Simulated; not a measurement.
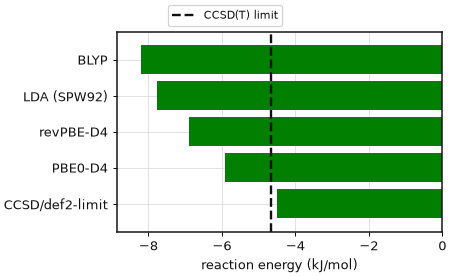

Electronic reaction energy of SnClF₃ ([F][Sn]([F])([F])[Cl]) + SnH₂BrCl ([Cl][SnH2][Br]) → SnCl₂F₂ ([F][Sn]([F])([Cl])[Cl]) + SnH₂BrF ([F][SnH2][Br]) (SMILES in brackets) at several levels (functionals in def2-TZVPP unless a basis is named), isolated molecules at PBE0-D4 triple-zeta geometries, minima by their frequencies, no zero-point or thermal terms. The line is frozen-core CCSD(T) at the basis limit (MP2 extrapolated from triple and quadruple zeta, plus CCSD(T) less MP2 in a smaller set). No dispersion term is added to BLYP. Core potentials past Kr.

Q: Which level comes closest to the line (CCSD(T) limit), and which misses most?

A: Closest CCSD/def2-limit (−4.5 kJ/mol), against −4.6 kJ/mol; farthest BLYP (−8.2 kJ/mol).

Q: What do zero-point energy and temperature add?

A: Zero-point change −0.3 kJ/mol; at 298.15 K and 1 bar the CCSD(T) limit plus thermal terms gives an enthalpy of reaction of −4.8 and a free energy of −5.8 kJ/mol (harmonic PBE0-D4 modes, ideal gas).

Known limits of this run: no scalar relativity up to krypton; outer-core shells are correlated without core-valence functions, which makes the correlated values less sure; spin-orbit coupling is left out, and with Sn it can shift these values.
